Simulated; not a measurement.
**Slab bands of 3 layers of Bi on Au(111)**

Wanted: the bands of 3 layers of Bi on Au(111), and its levels against the vacuum.

Main program and level: unnamed code; plane-wave DFT, PBE, built-in PAW, in the first sound run; inputs show where later runs differ.

### 1. The starting structure

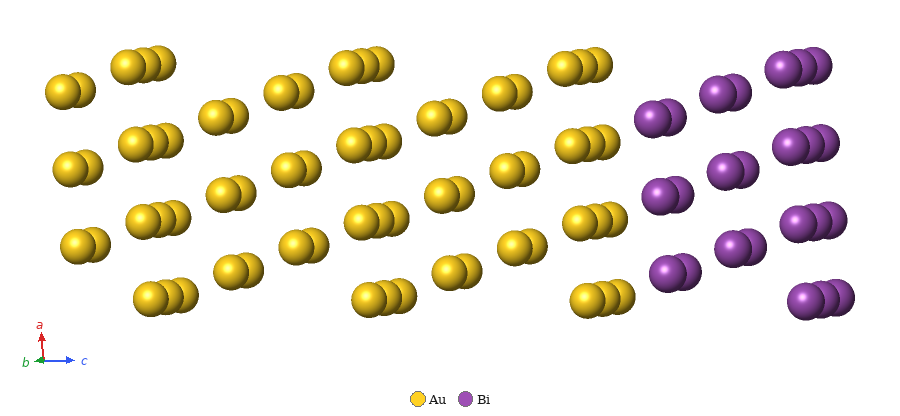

Start, viewed from the side, with the c axis across the page; gold yellow, bismuth purple. 3×2×1 cells are drawn. Bonds to atoms that aren't drawn are left out. Some periodic images of atoms are drawn too.

The cell holds 11 atoms: 8 Au and 3 Bi. Cell: a = 2.885 Å, b = 2.885 Å, c = 41.556 Å, α = 90.0°, β = 90.0°, γ = 60.0°. Vacuum lies along c.

### 2. Relaxation

The structure is relaxed first, because levels and dipoles at a surface follow the positions of the outer atoms.

Contents of input.yaml:

```yaml
crystal:
  lattice:
    - [2.8849956672, 0.0, 0.0]
    - [1.4424978336, 2.4984795376, 0.0]
    - [0.0, 0.0, 41.5558909829]
  atoms:
    - { symbol: Au, position: [0.6666666667, 0.6666666667, 0.216575792] }
    - { symbol: Au, position: [0.0, 0.0, 0.2732606336] }
    - { symbol: Au, position: [0.3333333333, 0.3333333333, 0.3299454752] }
    - { symbol: Au, position: [0.6666666667, 0.6666666667, 0.3866303168] }
    - { symbol: Au, position: [0.0, 0.0, 0.4433151584] }
    - { symbol: Au, position: [0.3333333333, 0.3333333333, 0.5] }
    - { symbol: Au, position: [0.6666666667, 0.6666666667, 0.5566848416] }
    - { symbol: Au, position: [0.0, 0.0, 0.6133696832] }
    - { symbol: Bi, position: [0.3333333333, 0.3333333333, 0.6700545248] }
    - { symbol: Bi, position: [0.6666666667, 0.6666666667, 0.7267393664] }
    - { symbol: Bi, position: [0.0, 0.0, 0.783424208] }
kpoints:
  mp_grid: { grid: [18, 18, 1] }
hamiltonian:
  xc: pbe
scf:
  occupations: { method: fermi_dirac, width: 0.1 }
  convergence: { dr2_threshold: 1.0e-08 }
efield:
  axis: 3
  dipole_correction: true
  ramp_position: 0.97
  ramp_width: 0.06
relax:
  f_tol: 0.01
  max_steps: 60
  constraints: [{ sites: [2, 3, 4, 5] }]
output:
  write_potential: true
  write_density: true
  volumetric_format: npy
```

Command:

```
dft run input.yaml --threads 4 --pin off --max-ram 12288MiB --backend cpu --events-out ev --progress --plain --runs-dir out
```

Numbers of over 12 decimals in the logs are rounded to 6 here.

Output:

```text
Engine: dft, x86_64-unknown-linux-gnu
Pseudopotentials: kind: paw
Pseudopotential: Au, paw, valence charge 19, recommended cutoff 420 eV (normal), Au.paw
Pseudopotential: Bi, paw, valence charge 15, recommended cutoff 420 eV (normal), Bi.paw
Functional definition: PBE
  parameter kappa = 0.804
  parameter beta = 0.066725
  exchange = pbe_x(kappa = kappa, mu = beta*pi^2/3)
  correlation = pbe_c(beta = beta)
Crystal: 11 atoms, lattice volume = 299.539 Å³
Basis set: ecut = 420 eV, 5851 PW (Γ), exchange–correlation on 40×40×576 points (8 copies of the dense FFT grid, shifted against one another)
Bands: 119, of which v1, the nominal top of the filled ones, is band 99 counted from 1 (98 counted from 0)
Symmetry: 6 space group operations
Space group: P3m1 (ITA 156), of the structure as read, at distance tolerance 6.7e-5 Å
k-points: 37 of 324 (time reversal used)
Non-local potential: Au, projectors of the file, l = 0: 3, l = 1: 2, l = 2: 2, l = 3: 1
Non-local potential: Bi, projectors of the file, l = 0: 2, l = 1: 2, l = 2: 2, l = 3: 2
PAW form: soft (Blöchl's): semilocal exchange-correlation on the pseudo side does not see the compensation charge
PAW one-centre angular grid: Au, 590 points (default); XC on 64 Gauss nodes
PAW one-centre angular grid: Bi, 590 points (default); XC on 64 Gauss nodes
Initial density: superposition of atomic densities (neutral atoms: chi_scale 0, normalization atom), corrected by the library's trained network
Initial wavefunctions: pseudopotential atomic-orbital guess
Functional: x = pbe(κ = 0.804, μ = 0.219515), c = pbe(β = 0.066725)
SCF iter   1: F=—  HF=-142374.968607 eV  |F-HF|=—  |Δ(HF+E_count)|=         —  Δρ=1.06e-2  dr2=6.21e1  ethr=1.77e-3  p=-0.017 e·Å  D=-1.01e-2 V/Å  ΔV_dip=0.42 eV  dr2_dipole=7.42e1  V_vac-E_F(+/−)=4.48/4.05 eV  ⟨swp⟩=9.2  Hψ=20935  notcnv=0  defer=229
efield: sawtooth ramp at fractional position 0.9700 (set: `efield.ramp_position`, or a place that a band, a saddle search or an elastic batch's reference lends), width 0.0600; the density the first Hamiltonian is built on has a dipole p = -0.017 e·Å; the dipole correction subtracts the counter field D = -1.01e-2 V/Å, which shifts the + side's vacuum level by +0.42 eV against the − side's; the planar-averaged density in the ramp window peaks in size at 2.8e-5 e/Å³
preconditioner: auto → LDOS  [metal: Δε(μ)=0.009 eV  Ē_g=14.062 eV  σ=0.100 eV  W_gap=0.02  n_scr=62 (ndim 8)  ℏωp=24.7 eV  f_vac=0.353  D(μ)=3.42/eV (n_scr^D=18)  β→1.0]
SCF iter   2: F=—  HF=-142374.348507 eV  |F-HF|=—  |Δ(HF+E_count)|=   6.20e-1  Δρ=3.25e-3  dr2=6.19e-1  ethr=1.77e-3  p=0.067 e·Å  D=4.07e-2 V/Å  ΔV_dip=-1.69 eV  dr2_dipole=4.85e-1  V_vac-E_F(+/−)=3.37/5.06 eV  ⟨swp⟩=2.2  Hψ=5394  notcnv=0  defer=318
SCF iter   3: F=—  HF=-142374.335211 eV  |F-HF|=—  |Δ(HF+E_count)|=   1.33e-2  Δρ=1.15e-3  dr2=7.96e-2  ethr=3.14e-4  p=0.068 e·Å  D=4.11e-2 V/Å  ΔV_dip=-1.71 eV  dr2_dipole=7.18e-2  V_vac-E_F(+/−)=3.38/5.09 eV  ⟨swp⟩=2.0  Hψ=4945  notcnv=0  defer=317
SCF iter   4: F=—  HF=-142374.333932 eV  |F-HF|=—  |Δ(HF+E_count)|=   1.28e-3  Δρ=2.59e-4  dr2=2.56e-3  ethr=4.04e-5  p=0.069 e·Å  D=4.18e-2 V/Å  ΔV_dip=-1.74 eV  dr2_dipole=2.28e-3  V_vac-E_F(+/−)=3.39/5.13 eV  ⟨swp⟩=1.8  Hψ=4389  notcnv=0  defer=321
SCF iter   5: F=—  HF=-142374.333999 eV  |F-HF|=—  |Δ(HF+E_count)|=   6.72e-5  Δρ=1.01e-4  dr2=8.22e-5  ethr=1.30e-6  p=0.070 e·Å  D=4.22e-2 V/Å  ΔV_dip=-1.75 eV  dr2_dipole=2.58e-6  V_vac-E_F(+/−)=3.39/5.14 eV  ⟨swp⟩=2.5  Hψ=6544  notcnv=0  defer=321
SCF iter   6: F=—  HF=-142374.333993 eV  |F-HF|=—  |Δ(HF+E_count)|=   6.60e-6  Δρ=3.65e-5  dr2=2.73e-5  ethr=4.17e-8  p=0.070 e·Å  D=4.23e-2 V/Å  ΔV_dip=-1.76 eV  dr2_dipole=1.60e-5  V_vac-E_F(+/−)=3.39/5.15 eV  ⟨swp⟩=3.1  Hψ=8247  notcnv=0  defer=321
SCF iter   7: F=—  HF=-142374.333993 eV  |F-HF|=—  |Δ(HF+E_count)|=   4.81e-8  Δρ=1.59e-5  dr2=2.18e-6  ethr=1.39e-8  p=0.070 e·Å  D=4.23e-2 V/Å  ΔV_dip=-1.76 eV  dr2_dipole=6.92e-8  V_vac-E_F(+/−)=3.39/5.15 eV  ⟨swp⟩=2.2  Hψ=5910  notcnv=0  defer=321
SCF iter   8: F=—  HF=-142374.334407 eV  |F-HF|=—  |Δ(HF+E_count)|=   4.14e-4  Δρ=4.05e-6  dr2=6.25e-7  ethr=1.11e-9  p=0.070 e·Å  D=4.24e-2 V/Å  ΔV_dip=-1.76 eV  dr2_dipole=7.07e-7  V_vac-E_F(+/−)=3.39/5.15 eV  ⟨swp⟩=2.5  Hψ=7148  notcnv=0  defer=321
SCF iter   9: F=—  HF=-142374.334407 eV  |F-HF|=—  |Δ(HF+E_count)|=   4.84e-8  Δρ=1.57e-6  dr2=2.36e-8  ethr=3.17e-10  p=0.070 e·Å  D=4.24e-2 V/Å  ΔV_dip=-1.76 eV  dr2_dipole=5.64e-10  V_vac-E_F(+/−)=3.39/5.15 eV  ⟨swp⟩=1.6  Hψ=4780  notcnv=0  defer=321
SCF iter  10: F=-142374.334407 eV  HF=-142374.334407 eV  |F-HF|=2.33e-9  |Δ(HF+E_count)|=   1.66e-8  Δρ=5.14e-7  dr2=1.76e-9  ethr=5.08e-12  p=0.070 e·Å  D=4.24e-2 V/Å  ΔV_dip=-1.76 eV  dr2_dipole=4.76e-10  V_vac-E_F(+/−)=3.39/5.15 eV  ⟨swp⟩=11.8  Hψ=35156  notcnv=0
SCF 1 converged in 10 iterations: F = -142374.334407 eV  dr2 = 1.76e-9
  greatest PAW one-centre occupation: 1.000 electrons in one spin orbital (limit 2), on the Au atom at site 2 (counted from 0), in its partial waves of l = 0
relax step   1: F+E_penalty+E_count = -142374.33440678 eV  Δ(F+E_penalty+E_count) = +0.000e0 eV  max|allowed force component| = 5.994e0 eV/Å  Δτ_max = 0.0000 Å  (10 SCF iters, accepted)
Initial density: handed on by an earlier stage of this run
Initial wavefunctions: those handed on with the density
iter 1 solved again at ethr=8.05e-5 eV; its pass at ethr=3.10e-3 eV (dr2=1.59e-1 eV) is discarded
SCF iter   1: F=—  HF=-142375.790380 eV  |F-HF|=—  |Δ(HF+E_count)|=         —  Δρ=3.05e-3  dr2=1.64e-1  ethr=8.05e-5  p=0.070 e·Å  D=4.24e-2 V/Å  ΔV_dip=-1.76 eV  dr2_dipole=4.63e-3  V_vac-E_F(+/−)=3.39/5.15 eV  ⟨swp⟩=2.6  Hψ=19222  notcnv=0  defer=308
efield: sawtooth ramp at fractional position 0.9700 (set: `efield.ramp_position`, or a place that a band, a saddle search or an elastic batch's reference lends), width 0.0600; the density the first Hamiltonian is built on has a dipole p = 0.070 e·Å; the dipole correction subtracts the counter field D = 4.24e-2 V/Å, which shifts the + side's vacuum level by -1.76 eV against the − side's; the planar-averaged density in the ramp window peaks in size at 8.6e-6 e/Å³
preconditioner: auto → LDOS  [metal: Δε(μ)=0.030 eV  Ē_g=13.988 eV  σ=0.100 eV  W_gap=0.07  n_scr=62 (ndim 8)  ℏωp=24.7 eV  f_vac=0.348  D(μ)=4.12/eV (n_scr^D=20)  β→1.0]
SCF iter   2: F=—  HF=-142375.785381 eV  |F-HF|=—  |Δ(HF+E_count)|=   5.00e-3  Δρ=1.47e-3  dr2=2.36e-2  ethr=8.05e-5  p=0.067 e·Å  D=4.06e-2 V/Å  ΔV_dip=-1.69 eV  dr2_dipole=2.08e-4  V_vac-E_F(+/−)=3.47/5.15 eV  ⟨swp⟩=2.0  Hψ=6410  notcnv=0  defer=308
[...]
efield: sawtooth ramp at fractional position 0.9700 (set: `efield.ramp_position`, or a place that a band, a saddle search or an elastic batch's reference lends), width 0.0600; the density the first Hamiltonian is built on has a dipole p = 0.052 e·Å; the dipole correction subtracts the counter field D = 3.13e-2 V/Å, which shifts the + side's vacuum level by -1.30 eV against the − side's; the planar-averaged density in the ramp window peaks in size at 2.9e-4 e/Å³
preconditioner: auto → LDOS  [metal: Δε(μ)=0.061 eV  Ē_g=13.559 eV  σ=0.100 eV  W_gap=0.15  n_scr=62 (ndim 8)  ℏωp=24.7 eV  f_vac=0.266  D(μ)=3.98/eV (n_scr^D=20)  β→1.0]
SCF iter   2: F=—  HF=-142379.382228 eV  |F-HF|=—  |Δ(HF+E_count)|=   6.60e-4  Δρ=3.65e-4  dr2=8.89e-4  ethr=4.24e-6  p=0.052 e·Å  D=3.14e-2 V/Å  ΔV_dip=-1.31 eV  dr2_dipole=3.10e-10  V_vac-E_F(+/−)=3.94/5.25 eV  ⟨swp⟩=2.1  Hψ=7490  notcnv=0  defer=287
SCF iter   3: F=—  HF=-142379.382267 eV  |F-HF|=—  |Δ(HF+E_count)|=   3.84e-5  Δρ=3.10e-4  dr2=7.78e-4  ethr=4.51e-7  p=0.052 e·Å  D=3.14e-2 V/Å  ΔV_dip=-1.30 eV  dr2_dipole=6.23e-5  V_vac-E_F(+/−)=3.94/5.25 eV  ⟨swp⟩=2.9  Hψ=7677  notcnv=0  defer=287
SCF iter   4: F=—  HF=-142379.382135 eV  |F-HF|=—  |Δ(HF+E_count)|=   1.31e-4  Δρ=9.70e-5  dr2=5.30e-5  ethr=3.95e-7  p=0.052 e·Å  D=3.14e-2 V/Å  ΔV_dip=-1.30 eV  dr2_dipole=3.16e-6  V_vac-E_F(+/−)=3.94/5.25 eV  ⟨swp⟩=2.0  Hψ=5800  notcnv=0  defer=287
SCF iter   5: F=—  HF=-142379.382102 eV  |F-HF|=—  |Δ(HF+E_count)|=   3.30e-5  Δρ=4.04e-5  dr2=1.52e-5  ethr=2.69e-8  p=0.052 e·Å  D=3.14e-2 V/Å  ΔV_dip=-1.30 eV  dr2_dipole=2.09e-7  V_vac-E_F(+/−)=3.94/5.25 eV  ⟨swp⟩=2.4  Hψ=6906  notcnv=0  defer=287
SCF iter   6: F=—  HF=-142379.382498 eV  |F-HF|=—  |Δ(HF+E_count)|=   3.96e-4  Δρ=9.10e-6  dr2=5.35e-7  ethr=7.70e-9  p=0.052 e·Å  D=3.14e-2 V/Å  ΔV_dip=-1.30 eV  dr2_dipole=3.49e-8  V_vac-E_F(+/−)=3.94/5.25 eV  ⟨swp⟩=2.0  Hψ=6571  notcnv=0  defer=287
SCF iter   7: F=—  HF=-142379.382498 eV  |F-HF|=—  |Δ(HF+E_count)|=   2.96e-8  Δρ=3.32e-6  dr2=6.90e-8  ethr=2.72e-10  p=0.052 e·Å  D=3.14e-2 V/Å  ΔV_dip=-1.30 eV  dr2_dipole=1.85e-9  V_vac-E_F(+/−)=3.94/5.25 eV  ⟨swp⟩=2.9  Hψ=7541  notcnv=0  defer=287
SCF iter   8: F=-142379.382498 eV  HF=-142379.382498 eV  |F-HF|=1.43e-9  |Δ(HF+E_count)|=   8.64e-9  Δρ=9.25e-7  dr2=5.01e-9  ethr=5.08e-12  p=0.052 e·Å  D=3.14e-2 V/Å  ΔV_dip=-1.30 eV  dr2_dipole=3.08e-10  V_vac-E_F(+/−)=3.94/5.25 eV  ⟨swp⟩=11.2  Hψ=33288  notcnv=0
WARN: efield: at this solve's end the planar-averaged density reaches 4.26e-4 e/Å³ inside the ramp window [0.9459, 0.0541] (bound 1e-5 e/Å³), and -1.07e-5 e/Å³ on another of its planes; the window's nearer edge stands 3.40 Å from this solve's nearest atom along the axis. Its work functions, free energy, forces, stress, dipole, levels and responses can be off, and this figure does not tell by how much. The cell may have no vacuum along `efield.axis`. A short vacuum, a low `basis.ecutwfc` or `basis.ecutrho_ratio` and negative occupations (`scf.occupations.method`) can put density there. See the manual's quickstart, § The vacuum guard
SCF 21 converged in 8 iterations: F = -142379.382498 eV  dr2 = 5.01e-9
relax step  21: F+E_penalty+E_count = -142379.38249826 eV  Δ(F+E_penalty+E_count) = -4.815e-4 eV  max|allowed force component| = 8.987e-3 eV/Å  Δτ_max = 0.0213 Å  (8 SCF iters, accepted)
NSCF: frozen V_eff on 37 k-points
the band table was solved once a step of the walk had ended and its energy, with any forces and stress, was formed, with the checks that follow a solve (22040 applications of the Hamiltonian). They found nothing against the state; the energy, forces and stress were not computed again (output.eigenvalues in the input reference)
WARN: The output density's exchange-correlation potential varies sharply where the density is thin. Do not read a vacuum level from v_tot or v_xc, or from such a field of the output density. On a cell that repeats whose density bears no net charge and no dipole along the vacuum's axis use v_es (v_loc + v_h of the components); under efield.dipole_correction with no amplitude use v_es + v_field, which holds any externa [...]
SCF converged after 8 iterations
Free energy (F): -142379.382498 eV
Harris-Foulkes:  -142379.382498 eV  (|F-HF|=1.43e-9)
Internal energy: -142379.249100 eV  (E = F + TS)
E sigma→0 (E₀):  -142379.315799 eV
Entropy (-TS):   -0.133398 eV (-12.127 meV/atom)
Fermi energy:    11.900963 eV
Dipole field:    D = 0.031360 V/Å  (p = 0.051912 e·Å, saw-weighted, corrected)
Work function:   Φ+ = 3.9407 eV (in doubt: plateau slope 4.2e-2 eV/Å)   Φ− = 5.2489 eV
Levels:          The Fermi level and band energies are counted from a zero that moves with the ramp; work functions are not
Vacuum region:   at the solve's end the planar-averaged density reaches 4.26e-4 e/Å³ inside the ramp window [0.9459, 0.0541] (bound 1e-5 e/Å³), and -1.07e-5 e/Å³ on another of its planes
--- Per-component energies (eV) ---
  E_band       = -3228.144063
  E_kinetic    = 5763.962759
  E_local      = -408202.894336  (includes V_loc(G=0)·N_el)
  E_nonlocal   = 2275.747307
  E_hartree    = 201663.774767
  E_xc         = -2285.592170
  E_vxc        = -2644.812108  (∫ρ·V_xc dr)
  E_paw        = -109642.590176  (= ΣΔE_a)
  E_vpaw       = -3748.388659  (= ΣTr[D̂ρ^β])
  E_aug_tail   = 0.010282  (compensation charges beyond the density's cutoff)
  E_efield     = 0.000814  (sawtooth field / dipole correction)
  E_vefield    = 0.683065  (∫n·V_field dr)
  E_ewald      = 168048.331654
  E_smearing   = -0.133398  (= −TS)
  E_closure    = -0.000000  (closes the sum)
  Σ components = -142379.382498   (vs F -142379.382498, Δ=0.00e0)
--- Forces (eV/Å), atoms counted from 1 ---
  atom   1  Au    -0.00000000     0.00000000    -0.00126132
  atom   2  Au    -0.00000000     0.00000000     0.00115310
  atom   3  Au    -0.00000000    -0.00000000    -0.38383454
  atom   4  Au    -0.00000000     0.00000000    -0.00805064
  atom   5  Au    -0.00000000     0.00000000    -0.00191477
  atom   6  Au     0.00000000    -0.00000000     0.40107633
  atom   7  Au     0.00000000    -0.00000000    -0.00898724
  atom   8  Au    -0.00000000     0.00000000     0.00365005
  atom   9  Bi    -0.00000000     0.00000000    -0.00317993
  atom  10  Bi     0.00000000     0.00000000    -0.00001985
  atom  11  Bi     0.00000000     0.00000000     0.00133313
  max |Σ_I F_I| component: 3.57e-5 eV/Å
--- Band table (eV; the first three rows and the last of 37) ---
  k-point 0: bands = [... 95 lower, 9.7574, 9.7574, 9.8561, 9.8982, 9.8982, 11.4698, 12.7004, 14.7496, ... 16 higher]
  k-point 1: bands = [... 95 lower, 9.6473, 9.7595, 9.8505, 9.9013, 10.4952, 11.7534, 12.8254, 14.8181, ... 16 higher]
  k-point 2: bands = [... 95 lower, 9.7384, 9.7640, 9.9103, 10.3027, 11.1149, 12.3397, 13.2141, 15.0220, ... 16 higher]
  k-point 36: bands = [... 95 lower, 9.7932, 13.3189, 13.3410, 13.5694, 14.4737, 14.5396, 14.5577, 14.6864, ... 16 higher]
--- Relaxed structure (21 steps of the walk, 20 accepted, 0 SCFs on fresh bases) ---
  F+E_penalty+E_count = -142379.38249826 eV   max|allowed force component| = 8.987e-3 eV/Å
  atoms:
    - { symbol: Au, position: [0.666667, 0.666667, 0.210626] }
    - { symbol: Au, position: [-5.144147253240046e-18, 0, 0.270848] }
    - { symbol: Au, position: [0.333333, 0.333333, 0.329945] }
    - { symbol: Au, position: [0.666667, 0.666667, 0.386630] }
    - { symbol: Au, position: [0.0, 0.0, 0.443315] }
    - { symbol: Au, position: [0.333333, 0.333333, 0.5] }
    - { symbol: Au, position: [0.666667, 0.666667, 0.559271] }
    - { symbol: Au, position: [1.2627344523930622e-17, 0, 0.619292] }
    - { symbol: Bi, position: [0.333333, 0.333333, 0.687768] }
    - { symbol: Bi, position: [0.666667, 0.666667, 0.774647] }
    - { symbol: Bi, position: [1.721283028813182e-16, 0, 0.864151] }
```

It took 17 min on 4 threads of Intel Xeon Platinum 8259CL at 2.50GHz (Skylake/Cascade Lake), shared host; peak memory 1.6 GiB.

Step by step:

```
step  energy less that of the first step (eV)  largest force component (eV/Å)
   1                                   0.0000                          5.9942
   2                                  -1.4476                          3.7214
   3                                  -2.3602                          2.7539
   4                                  -2.9925                          2.0053
   5                                  -3.4298                          1.4582
   6                                  -3.7447                          1.1055
   7                                  -4.0185                          0.9453
   8                                  -4.2474                          0.7863
   9                                  -4.4241                          0.5902
  10                                  -4.5739                          0.4512
  11                                  -4.7039                          0.3462
  12                                  -4.8089                          0.2648
  13                                  -4.8945                          0.2112
  14                                  -4.9574                          0.1509
  15                                  -5.0005                          0.1075
  16                                  -5.0288                          0.0603
  17                                  -5.0438                          0.0289
  18                                  -5.0476                          0.0092
  19                                  -5.0476                          0.0281
  20                                  -5.0446                          0.0401
  21                                  -5.0481                          0.0090
```

Relaxation step 20 was tried and not accepted.

Forces are held to the 6 operations that the run works with; a distortion that breaks them can't arise in this run.

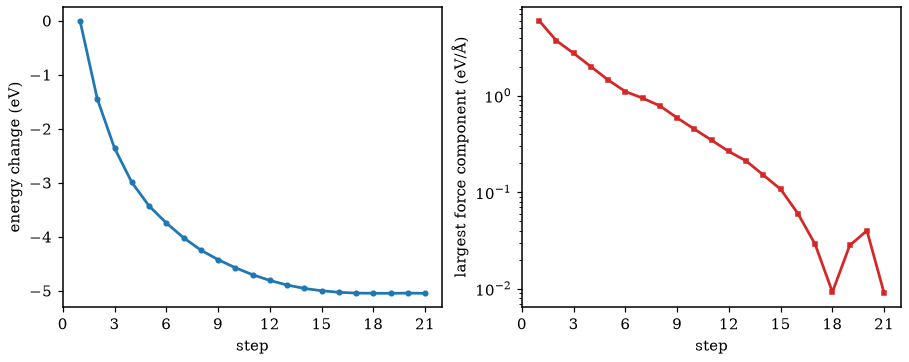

Energy and largest force along the relaxation.

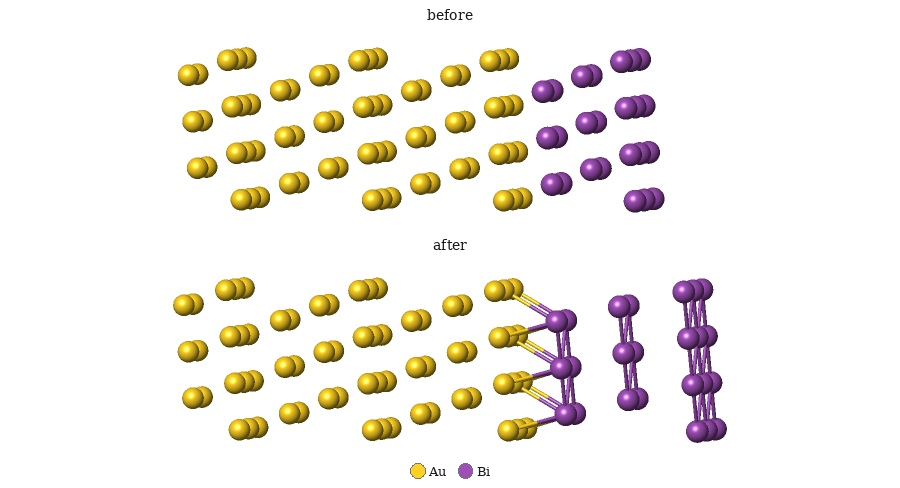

The structure before and after the relaxation, drawn at the same scale. Bonds to atoms that aren't drawn are left out.

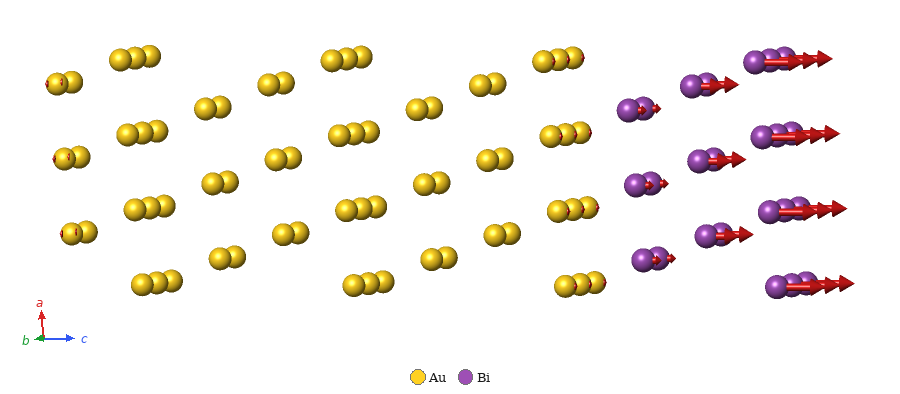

Displacements in the relaxation, scaled; the longest in the cell stands for 3.35 Å. Bonds to atoms that aren't drawn are left out. 3×2×1 cells are drawn. Some periodic images of atoms are drawn too.

The atoms that moved most (Å):

```
atom     dx     dy      dz  length
Bi11  0.000  0.000   3.355   3.355
Bi10  0.000  0.000   1.991   1.991
 Bi9  0.000  0.000   0.736   0.736
 Au1  0.000  0.000  -0.247   0.247
 Au8  0.000  0.000   0.246   0.246
 Au7  0.000  0.000   0.107   0.107
 Au2  0.000  0.000  -0.100   0.100
```

The relaxed structure:

```cif
data_structure
_symmetry_space_group_name_H-M 'P 1'
_symmetry_Int_Tables_number 1
_cell_length_a 2.8850
_cell_length_b 2.8850
_cell_length_c 41.5559
_cell_angle_alpha 90.000
_cell_angle_beta 90.000
_cell_angle_gamma 60.000
_cell_volume 299.54
loop_
_atom_site_label
_atom_site_type_symbol
_atom_site_fract_x
_atom_site_fract_y
_atom_site_fract_z
_atom_site_occupancy
Au1 Au 0.66667 0.66667 0.21063 1
Au2 Au 0.00000 0.00000 0.27085 1
Au3 Au 0.33333 0.33333 0.32995 1
Au4 Au 0.66667 0.66667 0.38663 1
Au5 Au 0.00000 0.00000 0.44332 1
Au6 Au 0.33333 0.33333 0.50000 1
Au7 Au 0.66667 0.66667 0.55927 1
Au8 Au 0.00000 0.00000 0.61929 1
Bi9 Bi 0.33333 0.33333 0.68777 1
Bi10 Bi 0.66667 0.66667 0.77465 1
Bi11 Bi 0.00000 0.00000 0.86415 1
```

Numbers from this step:

```yaml
energy_at_zero_smearing: -142379.3158 eV
work_function_upper_face: 3.941 eV
work_function_lower_face: 5.249 eV
dipole_along_the_normal: 0.05191 e·Å
step_between_the_vacuum_levels: -1.308 eV
```

The relaxation took 21 steps and lowered the energy by 5.0 eV; the largest force on the free atoms ends at 0.0090 eV/Å.

The work function of the upper face is 3.94 eV. The program marks this work function as in doubt.

(Part 1 of 3 ends here.)

[Logs are printed without paths, hosts, clocks, repeated set-up lines and the standing remarks that a program may print on its own settings, such as how far it seeks lower states.]

[Hosts, paths, dates, database ids (printed as entryN), source tags and the programs' standing remarks are cut or masked in the printed files.]

[Maps of the electrostatic potential energy from the program leave out the sawtooth potential of an applied field or a dipole correction, so their vacuum need not be flat; planar profiles and work functions include it.]
